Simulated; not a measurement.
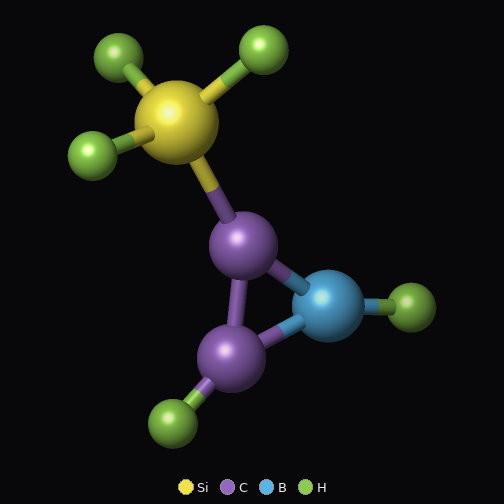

Computed geometry: PBE-D4/def2-SVP optimisation. No frequency run is at hand to confirm it as a minimum. Level of theory: RKS PBE-D4/def2-SVP.

> Give the dispersion correction at this level.

−16.3 kJ/mol.

> Give the dipole moment at this level.

0.94 D.

Cost: the run behind this (9 atoms in its input) took 23 s on 2 threads of Arm Neoverse V1. The host was shared with other jobs. The program was a development build.
